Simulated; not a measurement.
**SiH3O: geometry relaxation**

- system: SiH3O, multiplicity 2
- method: wB97X-V/def2-SVP, UKS

Figures and captions count atoms from 1; the log counts them from 0 in places.

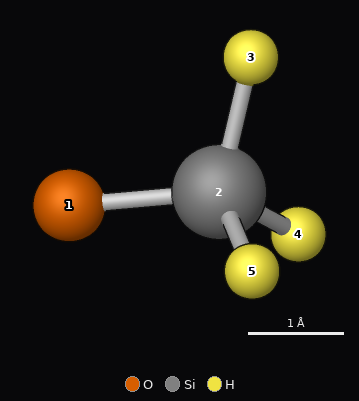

The input geometry (ball-and-stick view, seen at a tilt; atoms are numbered from 1 in the order of the input). Bond lengths as drawn: H–Si 1.49 Å and O–Si 1.62 Å.

## Input file
```yaml
crystal:
  periodic: [false, false, false]
  atoms:
    - {symbol: O, position_ang: [0.407500, -0.823300, 0.350400]}
    - {symbol: Si, position_ang: [1.960700, -1.220800, 0.113400]}
    - {symbol: H, position_ang: [2.731500, -1.046600, 1.374000]}
    - {symbol: H, position_ang: [2.573500, -0.359900, -0.936300]}
    - {symbol: H, position_ang: [2.068100, -2.639400, -0.321500]}
basis:
  gaussian:
    orbitals: def2-SVP
magnetization:
  spin_polarized: true
  initial_magnetization: 1
hamiltonian:
  xc: {name: wB97X-V}
relax: {}
```

Launch command:
```bash
dft run job.yaml --threads 1 --pin off --max-ram 3480MiB --events-out events.jsonl --progress --plain --runs-dir runs
```

## Output
```
The last accepted step is kept in runs//last_step.txt (removed where the run ends without a failure and the disk answers)
Functional definition: wB97X-V
  name "wB97X-V"
  parameter omega = 0.3/bohr
  parameter cx = 0.167
  parameter cx1 = 0.603
  parameter cx2 = 1.194
  parameter css0 = 0.556
  parameter css1 = -0.257
  parameter cos0 = 1.219
  parameter cos1 = -1.850
  parameter b = 6.0
  parameter c = 0.01
  exchange = spin_sum(e_x_unif_sr(omega)*poly(b97_u_x, 1 - cx, cx1, cx2)) + cx*exact_x_sr(omega) + exact_x_lr(omega)
  correlation = spin_sum(e_c_pw_same_spin*poly(b97_u_same, css0, css1))
      + integral(e_c_pw_opposite_spin*poly(b97_u_opposite, cos0, cos1)) + vv10(b, c)
475 factors; integrals over basis functions are off by at most 6.0e-4 eV
180 factors; integrals over basis functions are off by at most 6.0e-7 eV
mean field evaluation 1: about -9959.8396 eV, gradient 3.2e1 eV
mean field evaluation 2: about -9955.3589 eV, gradient 4.9e1 eV
mean field evaluation 4: about -9965.3032 eV, gradient 1.7e0 eV
mean field evaluation 8: about -9965.4053 eV, gradient 7.3e-2 eV
mean field evaluation 16: about -9965.4054 eV, gradient 5.6e-4 eV
mean field evaluation 32: about -9965.4134 eV, gradient 1.8e-4 eV
mean field -9965.41340348 eV, -366.2221877783 hartree, gradient 6.0e-9 eV, S^2 0.753902; 2 other end points of the search recorded, 0 dependent functions left out
the calculation of the forces begins
reference -9965.41340222 eV, -366.2221877320 hartree; 13, 12 occupied and 34, 35 virtual orbitals, 475 factors
relax step   1: F+E_penalty+E_count = -9965.41340348 eV  Δ(F+E_penalty+E_count) = +0.000e0 eV  max|allowed force component| = 2.254e0 eV/Å  Δτ_max = 0.0000 Å  (207 SCF iters, accepted)
these checks for a lower state are left out or cut short: starts, cluster_reference, orbital_swaps, neighbouring_geometries, increment
475 factors; integrals over basis functions are off by at most 6.6e-4 eV
180 factors; integrals over basis functions are off by at most 6.2e-7 eV
mean field evaluation 64: about -9965.4883 eV, gradient 1.8e-3 eV
mean field -9965.48825608 eV, -366.2249385603 hartree, gradient 4.3e-7 eV, S^2 0.753788; 0 other end points of the search recorded, 0 dependent functions left out
the calculation of the forces begins
reference -9965.48825482 eV, -366.2249385140 hartree; 13, 12 occupied and 34, 35 virtual orbitals, 475 factors
relax step   2: F+E_penalty+E_count = -9965.48825608 eV  Δ(F+E_penalty+E_count) = -7.485e-2 eV  max|allowed force component| = 1.154e0 eV/Å  Δτ_max = 0.0464 Å  (91 SCF iters, accepted)
these checks for a lower state are left out or cut short: starts, cluster_reference, orbital_swaps, neighbouring_geometries, increment
475 factors; integrals over basis functions are off by at most 6.7e-4 eV
180 factors; integrals over basis functions are off by at most 6.5e-7 eV
mean field -9965.51192011 eV, -366.2258081976 hartree, gradient 1.7e-6 eV, S^2 0.753452; 0 other end points of the search recorded, 0 dependent functions left out
the calculation of the forces begins
reference -9965.51191886 eV, -366.2258081514 hartree; 13, 12 occupied and 34, 35 virtual orbitals, 475 factors
relax step   3: F+E_penalty+E_count = -9965.51192011 eV  Δ(F+E_penalty+E_count) = -2.366e-2 eV  max|allowed force component| = 1.728e-1 eV/Å  Δτ_max = 0.0362 Å  (70 SCF iters, accepted)
these checks for a lower state are left out or cut short: starts, cluster_reference, orbital_swaps, neighbouring_geometries, increment
475 factors; integrals over basis functions are off by at most 6.7e-4 eV
180 factors; integrals over basis functions are off by at most 6.6e-7 eV
mean field evaluation 96: about -9965.5150 eV, gradient 4.0e-5 eV
mean field -9965.51503034 eV, -366.2259224964 hartree, gradient 8.3e-6 eV, S^2 0.753421; 0 other end points of the search recorded, 0 dependent functions left out
the calculation of the forces begins
reference -9965.51502909 eV, -366.2259224502 hartree; 13, 12 occupied and 34, 35 virtual orbitals, 475 factors
relax step   4: F+E_penalty+E_count = -9965.51503034 eV  Δ(F+E_penalty+E_count) = -3.110e-3 eV  max|allowed force component| = 8.443e-2 eV/Å  Δτ_max = 0.0155 Å  (53 SCF iters, accepted)
these checks for a lower state are left out or cut short: starts, cluster_reference, orbital_swaps, neighbouring_geometries, increment
475 factors; integrals over basis functions are off by at most 6.6e-4 eV
180 factors; integrals over basis functions are off by at most 6.5e-7 eV
mean field -9965.51760083 eV, -366.2260169600 hartree, gradient 3.2e-7 eV, S^2 0.753422; 0 other end points of the search recorded, 0 dependent functions left out
the calculation of the forces begins
reference -9965.51759957 eV, -366.2260169139 hartree; 13, 12 occupied and 34, 35 virtual orbitals, 475 factors
relax step   5: F+E_penalty+E_count = -9965.51760083 eV  Δ(F+E_penalty+E_count) = -2.570e-3 eV  max|allowed force component| = 3.133e-1 eV/Å  Δτ_max = 0.0393 Å  (92 SCF iters, accepted)
these checks for a lower state are left out or cut short: starts, cluster_reference, orbital_swaps, neighbouring_geometries, increment
475 factors; integrals over basis functions are off by at most 6.6e-4 eV
180 factors; integrals over basis functions are off by at most 6.5e-7 eV
mean field -9965.51916253 eV, -366.2260743514 hartree, gradient 2.3e-6 eV, S^2 0.753432; 0 other end points of the search recorded, 0 dependent functions left out
the calculation of the forces begins
reference -9965.51916127 eV, -366.2260743053 hartree; 13, 12 occupied and 34, 35 virtual orbitals, 475 factors
relax step   6: F+E_penalty+E_count = -9965.51916253 eV  Δ(F+E_penalty+E_count) = -1.562e-3 eV  max|allowed force component| = 1.545e-1 eV/Å  Δτ_max = 0.0064 Å  (64 SCF iters, accepted)
these checks for a lower state are left out or cut short: starts, cluster_reference, orbital_swaps, neighbouring_geometries, increment
475 factors; integrals over basis functions are off by at most 6.5e-4 eV
180 factors; integrals over basis functions are off by at most 6.3e-7 eV
mean field evaluation 128: about -9965.5164 eV, gradient 1.2e-2 eV
mean field -9965.51891427 eV, -366.2260652280 hartree, gradient 2.7e-7 eV, S^2 0.753569; 0 other end points of the search recorded, 0 dependent functions left out
the calculation of the forces begins
reference -9965.51891301 eV, -366.2260651818 hartree; 13, 12 occupied and 34, 35 virtual orbitals, 475 factors
relax step   7: F+E_penalty+E_count = -9965.51891427 eV  Δ(F+E_penalty+E_count) = +2.483e-4 eV  max|allowed force component| = 1.152e-1 eV/Å  Δτ_max = 0.0217 Å  (90 SCF iters, rejected (line search))
these checks for a lower state are left out or cut short: starts, cluster_reference, orbital_swaps, neighbouring_geometries, increment
475 factors; integrals over basis functions are off by at most 6.5e-4 eV
180 factors; integrals over basis functions are off by at most 6.4e-7 eV
mean field -9965.51989465 eV, -366.2261012564 hartree, gradient 3.9e-7 eV, S^2 0.753492; 0 other end points of the search recorded, 0 dependent functions left out
the calculation of the forces begins
reference -9965.51989339 eV, -366.2261012102 hartree; 13, 12 occupied and 34, 35 virtual orbitals, 475 factors
relax step   8: F+E_penalty+E_count = -9965.51989465 eV  Δ(F+E_penalty+E_count) = -7.321e-4 eV  max|allowed force component| = 2.665e-3 eV/Å  Δτ_max = 0.0093 Å  (90 SCF iters, accepted)
475 factors; integrals over basis functions are off by at most 6.5e-4 eV
180 factors; integrals over basis functions are off by at most 6.4e-7 eV
mean field evaluation 160: about -9965.5197 eV, gradient 6.9e-2 eV
```

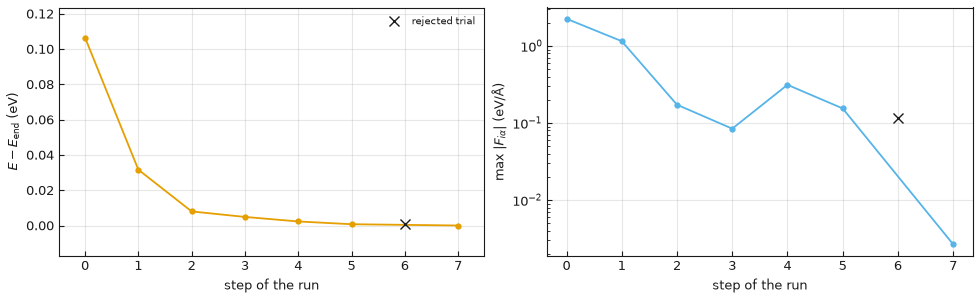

Progress of the relaxation, step by step (the first geometry is step 0 here and step 1 in the log).

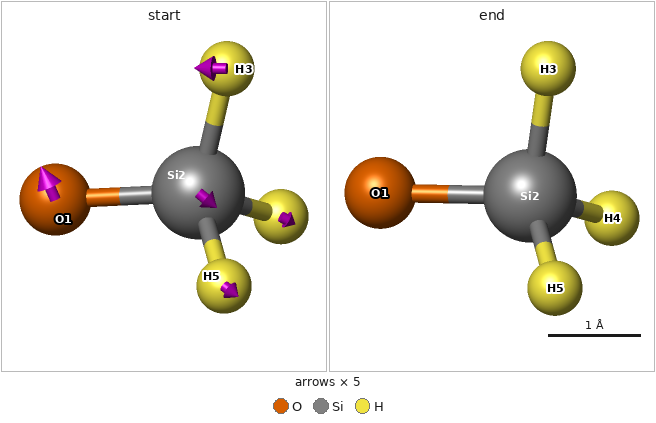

Before (left) and after (right) the relaxation, at one scale (ball-and-stick view, seen at a tilt). The pink arrows give the displacements, magnified 5 times. Over 7 geometry steps the energy falls by 0.106 eV. Largest force component: 2.3 eV/Å at the start, 0.0027 eV/Å at the end. The line search rejected the trial step at point 6 (counted from 0) and went back. The atom that moves furthest after the best rigid fit is O1 (0.081 Å). Largest moves by element: O 0.081 Å, H 0.074 Å, Si 0.053 Å. Distances before and after: O1–Si2 1.621 → 1.687 Å, Si2–H3 1.488 → 1.494 Å. Among the angles that change: O1–Si2–H3 110.1° → 101.6°. (Atoms are counted from 1 in the order of the input.)

```
mean field -9965.51989465 eV, -366.2261012564 hartree, gradient 3.9e-7 eV, S^2 0.753492; 3 other end points of the search recorded, 0 dependent functions left out
the calculation of the forces begins
reference -9965.51989339 eV, -366.2261012102 hartree; 13, 12 occupied and 34, 35 virtual orbitals, 475 factors
Total energy: -9965.51989339 eV, -366.2261012102 hartree
Atom 0 at     0.400469    -0.797449     0.427278 Å, force     0.000604     0.000198     0.000640 eV/Å
Atom 1 at     1.989488    -1.238868     0.072641 Å, force    -0.000730     0.002077    -0.001254 eV/Å
Atom 2 at     2.661836    -1.029851     1.390602 Å, force    -0.000836    -0.002517     0.002144 eV/Å
Atom 3 at     2.596393    -0.359040    -0.964816 Å, force    -0.000345    -0.000187    -0.002665 eV/Å
Atom 4 at     2.093113    -2.664792    -0.345704 Å, force     0.001307     0.000430     0.001135 eV/Å
Dipole moment:     0.320191    -0.091490    -0.079662 e Å
```

## Trajectory as extended XYZ (Å, eV, eV/Å), 8 frames, from step=1 to step=8
```
5
Properties=species:S:1:pos:R:3:forces:R:3 step=1 energy=-9965.41340
O     0.4075   -0.8233    0.3504   -2.1012   0.3402   0.5839
Si    1.9607   -1.2208    0.1134    2.2545  -0.2150  -0.8111
H     2.7315   -1.0466    1.3740   -0.1372   0.0361   0.2228
H     2.5735   -0.3599   -0.9363    0.1370  -0.0124  -0.0266
H     2.0681   -2.6394   -0.3215   -0.1530  -0.1489   0.0310
5
Properties=species:S:1:pos:R:3:forces:R:3 step=2 energy=-9965.48826
O     0.3983   -0.8483    0.3884   -1.0554   0.2408   0.2539
Si    1.9797   -1.2061    0.0846    1.1543  -0.3017  -0.2509
H     2.7041   -1.0450    1.3814   -0.0543   0.0794   0.0284
H     2.6086   -0.3466   -0.9606   -0.0102  -0.0380   0.0294
H     2.0506   -2.6440   -0.3138   -0.0343   0.0196  -0.0607
5
Properties=species:S:1:pos:R:3:forces:R:3 step=3 energy=-9965.51192
O     0.3855   -0.8515    0.4131   -0.1359   0.0895   0.0345
Si    1.9943   -1.2171    0.0836    0.1728  -0.1356  -0.0358
H     2.6930   -1.0119    1.3910   -0.0445  -0.0331  -0.0461
H     2.6253   -0.3620   -0.9598   -0.0339   0.0278  -0.0002
H     2.0433   -2.6475   -0.3478    0.0415   0.0514   0.0475
5
Properties=species:S:1:pos:R:3:forces:R:3 step=4 energy=-9965.51503
O     0.3850   -0.8370    0.4149    0.0487   0.0478   0.0149
Si    1.9954   -1.2221    0.0792   -0.0490  -0.0844  -0.0163
H     2.6871   -1.0214    1.3878   -0.0303   0.0002   0.0012
H     2.6175   -0.3570   -0.9610   -0.0167   0.0093  -0.0045
H     2.0562   -2.6525   -0.3410    0.0473   0.0272   0.0048
5
Properties=species:S:1:pos:R:3:forces:R:3 step=5 energy=-9965.51760
O     0.3914   -0.8004    0.4276    0.2855  -0.0637  -0.0713
Si    1.9938   -1.2367    0.0700   -0.3133   0.0649   0.0698
H     2.6648   -1.0343    1.3855    0.0252   0.0235   0.0523
H     2.6007   -0.3542   -0.9648   -0.0075  -0.0137  -0.0110
H     2.0905   -2.6645   -0.3383    0.0101  -0.0110  -0.0399
5
Properties=species:S:1:pos:R:3:forces:R:3 step=6 energy=-9965.51916
O     0.3945   -0.8032    0.4229    0.1263  -0.0135  -0.0100
Si    1.9933   -1.2352    0.0743   -0.1545   0.0048  -0.0075
H     2.6680   -1.0327    1.3897    0.0035   0.0180   0.0263
H     2.5981   -0.3569   -0.9655    0.0049  -0.0028   0.0048
H     2.0873   -2.6621   -0.3414    0.0197  -0.0065  -0.0136
5
Properties=species:S:1:pos:R:3:forces:R:3 step=7 energy=-9965.51891 accepted=F
O     0.4051   -0.7942    0.4395   -0.0193  -0.0095  -0.0446
Si    1.9868   -1.2402    0.0656    0.0559   0.0203   0.1152
H     2.6498   -1.0279    1.3920    0.0044  -0.0164  -0.0569
H     2.6005   -0.3614   -0.9684   -0.0185   0.0070  -0.0085
H     2.0991   -2.6663   -0.3488   -0.0226  -0.0014  -0.0052
5
Properties=species:S:1:pos:R:3:forces:R:3 step=8 energy=-9965.51989
O     0.4005   -0.7974    0.4273    0.0006   0.0002   0.0006
Si    1.9895   -1.2389    0.0726   -0.0007   0.0021  -0.0013
H     2.6618   -1.0299    1.3906   -0.0008  -0.0025   0.0021
H     2.5964   -0.3590   -0.9648   -0.0003  -0.0002  -0.0027
H     2.0931   -2.6648   -0.3457    0.0013   0.0004   0.0011
```

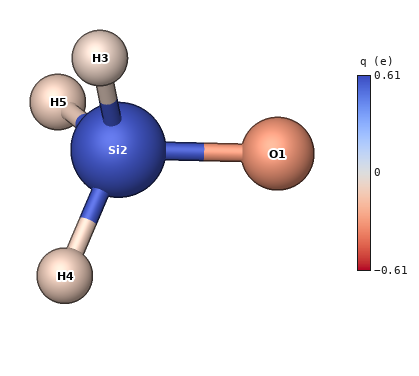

Mulliken charges, as the colour of each atom (ball-and-stick view, seen at a tilt; atoms are numbered from 1 in the order of the input). By element: O −0.31, Si +0.58 and H −0.10 to −0.07 e.

## Results in brief

- outcome: converged
- total energy: −366.226101 hartree
- basis functions: 47
- largest force: 0.003 eV/Å
- ⟨S²⟩: 0.753
- SCF solution under orbital rotations: stable
- dipole moment: 1.64 D
- hardware: 1 thread of Intel Xeon (Granite Rapids), 32 GiB of memory available, shared host
- wall time: 42 s
- peak memory: 0.19 GiB
